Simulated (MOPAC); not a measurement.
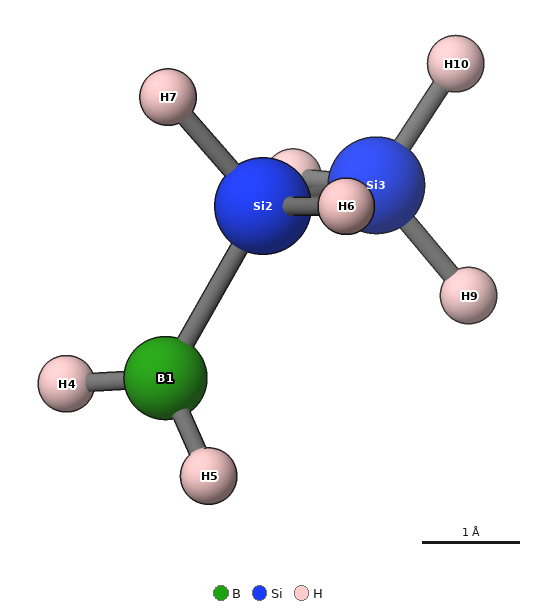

The input geometry (ball-and-stick view, seen at a tilt; atoms are numbered from 1 in the order of the input).

# Property calculation, with input and output: BSi2H7

The run: property calculation of BSi2H7. Method and program: PM6, closed shell (MOPAC 23.2.5).

The geometry was optimised with PM6.

**Input file (job.mop)**
```
PM6 DISP VECTORS 1SCF CHARGE=0 SINGLET DISP AUX(PRECISION=6) THREADS=1


B -1.699148 1 0.473387 1 -0.778798 1
Si 0.299419 1 0.758302 1 -0.366236 1
Si 0.901639 1 -0.934649 1 0.864140 1
H -2.044067 1 -0.214851 1 -1.679820 1
H -2.548563 1 0.932068 1 -0.091107 1
H 0.519754 1 2.078462 1 0.333031 1
H 1.082177 1 0.830693 1 -1.655723 1
H 0.759897 1 -2.246147 1 0.139059 1
H 0.098204 1 -1.038108 1 2.133229 1
H 2.348487 1 -0.807216 1 1.266644 1
```

Launch command:
```bash
mopac job.mop
```

**What the program printed**
```
MOPAC v23.2.5
PM6 CALCULATION RESULTS

 *  PM6        - The PM6 Hamiltonian to be used
 *  SINGLET    - SPIN STATE DEFINED AS A SINGLET
 *
 *
 *
 *                 CHARGE ON SYSTEM = 0
 *
 *
 *
 *  1SCF       - DO 1 SCF AND THEN STOP
 *  THREADS=1  - MULTI-THREADING NOT USED
 *  AUX        - OUTPUT AUXILIARY INFORMATION
 *  VECTORS    - FINAL EIGENVECTORS TO BE PRINTED
 *  DISP       - PRINT DISPERSION AND HYDROGEN BOND ENERGIES
PM6 DISP VECTORS 1SCF CHARGE=0 SINGLET DISP AUX(PRECISION=6) THREADS=1

   ATOM   CHEMICAL          X               Y               Z
  NUMBER   SYMBOL      (ANGSTROMS)     (ANGSTROMS)     (ANGSTROMS)

     1       B         -1.69914800  *   0.47338700  *  -0.77879800  *
     2      Si          0.29941900  *   0.75830200  *  -0.36623600  *
     3      Si          0.90163900  *  -0.93464900  *   0.86414000  *
     4       H         -2.04406700  *  -0.21485100  *  -1.67982000  *
     5       H         -2.54856300  *   0.93206800  *  -0.09110700  *
     6       H          0.51975400  *   2.07846200  *   0.33303100  *
     7       H          1.08217700  *   0.83069300  *  -1.65572300  *
     8       H          0.75989700  *  -2.24614700  *   0.13905900  *
     9       H          0.09820400  *  -1.03810800  *   2.13322900  *
    10       H          2.34848700  *  -0.80721600  *   1.26664400  *

          CARTESIAN COORDINATES

    NO.       ATOM           X           Y           Z

     1         B         -1.6991      0.4734     -0.7788
     2        Si          0.2994      0.7583     -0.3662
     3        Si          0.9016     -0.9346      0.8641
     4         H         -2.0441     -0.2149     -1.6798
     5         H         -2.5486      0.9321     -0.0911
     6         H          0.5198      2.0785      0.3330
     7         H          1.0822      0.8307     -1.6557
     8         H          0.7599     -2.2461      0.1391
     9         H          0.0982     -1.0381      2.1332
    10         H          2.3485     -0.8072      1.2666

           Empirical Formula: H7 B Si2  =    10 atoms

      MOLECULAR POINT GROUP   :   Cs

 SINGLET STATE CALCULATION

      RHF CALCULATION, NO. OF DOUBLY OCCUPIED LEVELS = 9

 -------------------------------------------------------------------------------
 PM6 DISP VECTORS 1SCF CHARGE=0 SINGLET DISP AUX(PRECISION=6) THREADS=1

     1SCF WAS SPECIFIED, SO BFGS WAS NOT USED
     SCF FIELD WAS ACHIEVED

                              PM6 CALCULATION

          FINAL HEAT OF FORMATION =         72.60161 KCAL/MOL =     303.76513 KJ/MOL

          TOTAL ENERGY            =      -6758.44922 KCAL/MOL = ELECTRONIC ENERGY + CORE-CORE REPULSION
          ENERGY OF ATOMS         =       6831.05083 KCAL/MOL
                              SUM =         72.60161 KCAL/MOL
          DISPERSION ENERGY       =          0.00000 KCAL/MOL
                              SUM =         72.60161 KCAL/MOL = FINAL HEAT OF FORMATION

          TOTAL ENERGY            =       -293.07410 EV
          ELECTRONIC ENERGY       =       -929.29925 EV
          CORE-CORE REPULSION     =        636.22516 EV
          COSMO AREA              =        133.18 SQUARE ANGSTROMS
          COSMO VOLUME            =        126.95 CUBIC ANGSTROMS

          IONIZATION POTENTIAL    =          8.797137 EV
          HOMO LUMO ENERGIES (EV) =         -8.797 -1.234
          NO. OF FILLED LEVELS    =          9
          MOLECULAR WEIGHT        =         74.0363         POINT GROUP:  Cs

          MOLECULAR DIMENSIONS (Angstroms)

            Atom       Atom       Distance
            H    10    H     5     5.37119
            H     9    H     7     4.28643
            H     6    H     8     3.78545

          SCF CALCULATIONS        =          1

          WALL-CLOCK TIME         =      0.008 SECONDS
          COMPUTATION TIME        =      0.008 SECONDS

   ATOM   CHEMICAL          X               Y               Z
  NUMBER   SYMBOL      (ANGSTROMS)     (ANGSTROMS)     (ANGSTROMS)

     1       B         -1.69914800  *   0.47338700  *  -0.77879800  *
     2      Si          0.29941900  *   0.75830200  *  -0.36623600  *
     3      Si          0.90163900  *  -0.93464900  *   0.86414000  *
     4       H         -2.04406700  *  -0.21485100  *  -1.67982000  *
     5       H         -2.54856300  *   0.93206800  *  -0.09110700  *
     6       H          0.51975400  *   2.07846200  *   0.33303100  *
     7       H          1.08217700  *   0.83069300  *  -1.65572300  *
     8       H          0.75989700  *  -2.24614700  *   0.13905900  *
     9       H          0.09820400  *  -1.03810800  *   2.13322900  *
    10       H          2.34848700  *  -0.80721600  *   1.26664400  *

                             CARTESIAN COORDINATES

   1    B       -1.699148000     0.473387000    -0.778798000
   2   Si        0.299419000     0.758302000    -0.366236000
   3   Si        0.901639000    -0.934649000     0.864140000
   4    H       -2.044067000    -0.214851000    -1.679820000
   5    H       -2.548563000     0.932068000    -0.091107000
   6    H        0.519754000     2.078462000     0.333031000
   7    H        1.082177000     0.830693000    -1.655723000
   8    H        0.759897000    -2.246147000     0.139059000
   9    H        0.098204000    -1.038108000     2.133229000
  10    H        2.348487000    -0.807216000     1.266644000

           Empirical Formula: H7 B Si2  =    10 atoms

      MOLECULAR POINT GROUP   :   Cs

                EIGENVECTORS

   Root No.       1         2         3         4         5         6         7         8

                 1 a'      2 a'      3 a'      1 a"      4 a'      2 a"      3 a"      5 a'

               -20.895   -18.163   -16.529   -12.713   -11.940   -11.736   -11.136   -10.036

  S   B    1    0.2056    0.4707    0.5545    0.0030    0.0401   -0.0023   -0.0002   -0.0692
  Px  B    1    0.0793    0.0109   -0.2049   -0.1015   -0.1207   -0.1116   -0.0809   -0.3924
  Py  B    1   -0.0019    0.0117   -0.0504    0.2216    0.0183    0.2663    0.1883   -0.0169
  Pz  B    1    0.0235   -0.0042   -0.0301    0.3120   -0.0183    0.3687    0.2532   -0.1257
  S  Si    2    0.5769    0.3941   -0.3621   -0.0003   -0.0527    0.0022   -0.0009   -0.1424
  Px Si    2    0.0410   -0.1059   -0.2000   -0.1059    0.1274   -0.0076    0.0981    0.3387
  Py Si    2   -0.0941    0.1372   -0.1424    0.2423    0.0663    0.0064   -0.2076    0.4211
  Pz Si    2    0.0695   -0.1180    0.0298    0.3761   -0.0156    0.0007   -0.3478   -0.1658
  x2 Si    2   -0.0187    0.0348    0.0441   -0.0639    0.0127    0.0060    0.1369   -0.0925
  xz Si    2    0.0032   -0.0172    0.0433    0.0610    0.0065   -0.0382   -0.1520   -0.1191
  z2 Si    2    0.0012   -0.0040   -0.0364   -0.0634    0.0085   -0.0302    0.1032    0.0917
  yz Si    2   -0.0215    0.0487   -0.0345    0.0576    0.0135   -0.0026   -0.1182    0.1213
  xy Si    2   -0.0074    0.0317   -0.0045    0.0067   -0.0224   -0.0308   -0.0424    0.0295
  S  Si    3    0.6130   -0.4587    0.1602    0.0016    0.0036    0.0016    0.0008   -0.0203
  Px Si    3   -0.0268   -0.0694   -0.0147   -0.0707    0.5799    0.0713   -0.0592    0.0118
  Py Si    3    0.0791    0.1398   -0.1374    0.1741    0.1791   -0.2481    0.1224   -0.2761
  Pz Si    3   -0.0573   -0.1078    0.0810    0.2798    0.0150   -0.3700    0.2080    0.1768
  x2 Si    3   -0.0109   -0.0266    0.0240    0.0622    0.1705   -0.1282    0.0883   -0.0161
  xz Si    3    0.0062    0.0187   -0.0138   -0.0628    0.1477    0.0916   -0.0750   -0.0948
  z2 Si    3   -0.0007   -0.0008    0.0057    0.0261   -0.1227   -0.0758    0.0763    0.0368
  yz Si    3   -0.0181   -0.0463    0.0435   -0.0522   -0.0301    0.1077   -0.0791    0.0991
  xy Si    3   -0.0083   -0.0260    0.0125   -0.0144    0.0254    0.0096   -0.0014    0.0622
  S   H    4    0.0748    0.2228    0.3462   -0.2762    0.0453   -0.3429   -0.2427    0.1577
  S   H    5    0.0722    0.2236    0.3447    0.2809    0.0832    0.3372    0.2420    0.1414
  S   H    6    0.1913    0.1875   -0.2464    0.3253    0.0290   -0.0120   -0.4030    0.3134
  S   H    7    0.1920    0.1887   -0.2445   -0.3220    0.0433    0.0139    0.4092    0.3070
  S   H    8    0.2084   -0.2226    0.1221   -0.2591   -0.2259    0.4140   -0.2432    0.1798
  S   H    9    0.2081   -0.2227    0.1244    0.2437   -0.3204   -0.3539    0.2412    0.1909
  S   H   10    0.2103   -0.2331    0.0692    0.0207    0.5976   -0.0553    0.0095   -0.0073

   Root No.       9        10        11        12        13        14        15        16

                 6 a'      7 a'      8 a'      4 a"      9 a'     10 a'     11 a'      5 a"

                -8.797    -1.234    -0.662    -0.252    -0.174     0.643     0.836     0.994

  S   B    1    0.1712    0.0691    0.2786    0.0061    0.2027   -0.1842   -0.0160   -0.0016
  Px  B    1    0.4737    0.0317    0.2210    0.0087    0.2164   -0.1191   -0.0073   -0.0002
  Py  B    1    0.1441    0.6668   -0.0816   -0.0086   -0.2170   -0.2528    0.2278   -0.0335
  Pz  B    1    0.0394   -0.4718    0.1291   -0.0184    0.2246    0.1433   -0.1647    0.0321
  S  Si    2    0.0130   -0.0534    0.0244   -0.0046   -0.3681    0.0883   -0.0430   -0.0007
  Px Si    2   -0.3936    0.0776    0.6073   -0.0823    0.1358   -0.3372   -0.0215    0.0878
  Py Si    2    0.2630    0.1793   -0.1424    0.1952    0.3634    0.0284   -0.3395   -0.1956
  Pz Si    2   -0.2764   -0.1028    0.2604    0.2995   -0.1914   -0.0897    0.1718   -0.3566
  x2 Si    2    0.1528    0.0659    0.3153    0.2493    0.0813    0.0753    0.1241   -0.2126
  xz Si    2    0.0090    0.2332    0.1374   -0.0742    0.0075    0.0635   -0.1645    0.3347
  z2 Si    2   -0.0510   -0.0003   -0.1080    0.4175   -0.0937    0.1082    0.1386   -0.0300
  yz Si    2    0.1030   -0.1018    0.0958   -0.2363   -0.0270    0.1374    0.5010    0.1402
  xy Si    2    0.0752   -0.2514   -0.0047    0.1002    0.0954   -0.2529    0.1100    0.1350
  S  Si    3   -0.0921    0.1275   -0.1612    0.0034    0.2497   -0.0108   -0.1370    0.0110
  Px Si    3    0.1554    0.0749    0.2322   -0.0861   -0.1563    0.4673   -0.0970   -0.0793
  Py Si    3   -0.3491    0.1875   -0.1283    0.2050    0.4249    0.2323    0.1913    0.2291
  Pz Si    3    0.2616   -0.0959    0.1406    0.3133   -0.3183   -0.0328   -0.1121    0.3784
  x2 Si    3    0.1067   -0.1698   -0.2130   -0.2746    0.0941   -0.3100    0.2752   -0.2948
  xz Si    3   -0.0134   -0.1227   -0.1903    0.0847   -0.1046   -0.3542   -0.0971    0.4367
  z2 Si    3   -0.0102    0.0448    0.0400   -0.4020   -0.0002    0.2357    0.0423    0.1217
  yz Si    3    0.1196   -0.0432   -0.0432    0.2624    0.1772    0.1550    0.4781    0.1764
  xy Si    3    0.0479    0.0669    0.1390   -0.1056    0.1425    0.0368    0.1625    0.2079
  S   H    4   -0.1531   -0.0213   -0.0841    0.0308   -0.0804    0.0777   -0.0032   -0.0609
  S   H    5   -0.1617   -0.0233   -0.0841   -0.0351   -0.0832    0.0642    0.0128    0.0616
  S   H    6    0.0468   -0.0645   -0.0444   -0.1463    0.0652   -0.0298    0.0838    0.1092
  S   H    7    0.0415   -0.0781   -0.0454    0.1463    0.0645   -0.0194    0.0671   -0.1129
  S   H    8    0.1357   -0.0017    0.0620    0.1458   -0.0363    0.1021    0.0792    0.1182
  S   H    9    0.1321    0.0064    0.0708   -0.1376   -0.0322    0.1234    0.0645   -0.1159
  S   H   10    0.2011   -0.1159   -0.0779   -0.0098   -0.0479   -0.1406    0.0863   -0.0197

              NET ATOMIC CHARGES AND DIPOLE CONTRIBUTIONS

  ATOM NO.   TYPE          CHARGE      No. of ELECS.   s-Pop       p-Pop       d-Pop
    1          B          -0.147411        3.1474     1.21396     1.93345
    2         Si           0.043951        3.9560     1.28511     2.29313     0.37781
    3         Si           0.062772        3.9372     1.24138     2.28283     0.41301
    4          H           0.043594        0.9564     0.95641
    5          H           0.043423        0.9566     0.95658
    6          H          -0.004295        1.0043     1.00430
    7          H          -0.002665        1.0027     1.00266
    8          H          -0.014864        1.0149     1.01486
    9          H          -0.015500        1.0155     1.01550
   10          H          -0.009005        1.0090     1.00900
 DIPOLE           X         Y         Z       TOTAL
 POINT-CHG.     0.391    -0.088     0.155     0.430
 HYBRID        -0.281     0.136    -0.153     0.347
 SUM            0.110     0.048     0.002     0.120

          ATOMIC ORBITAL ELECTRON POPULATIONS

     Atom    s        px        py        pz      x^2-y^2     xz        z^2       yz        xy
    1  B   1.21396   0.94135   0.35899   0.63311
    2 Si   1.28511   0.71936   0.80141   0.77236   0.11685   0.08952   0.05601   0.09363   0.02180
    3 Si   1.24138   0.75980   0.76338   0.75965   0.14043   0.09904   0.05756   0.09996   0.01603
    4  H   0.95641
    5  H   0.95658
    6  H   1.00430
    7  H   1.00266
    8  H   1.01486
    9  H   1.01550
   10  H   1.00900

 *                    *
 * JOB ENDED NORMALLY *
 *                    *

 TOTAL JOB TIME:             0.02 SECONDS

 == MOPAC DONE ==
```

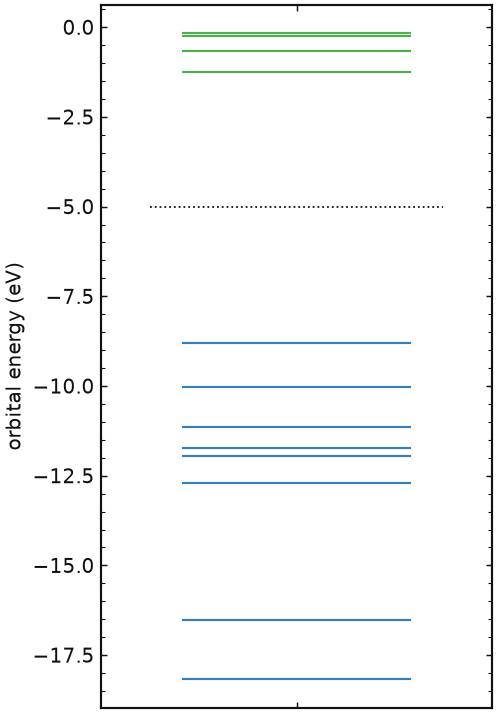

Orbital energies near the frontier; the dotted line parts filled from empty levels, and levels within 0.02 eV of each other stand side by side. Highest filled −8.80 eV, lowest empty −1.23 eV, 7.57 eV apart.

**Key numbers**

- outcome: converged
- total energy: −10.770275 hartree
- dispersion energy: 0.000000 hartree
- heat of formation: 72.60 kcal/mol
- basis functions: 29
- HOMO: −8.80 eV
- LUMO: −1.23 eV
- dipole moment: 0.12 D
- hardware: 1 thread of Arm Neoverse V2, 24 GiB of memory available, shared host
- peak memory: 0.12 GiB

**Notes**

MOPAC's energies along a path are heats of formation.
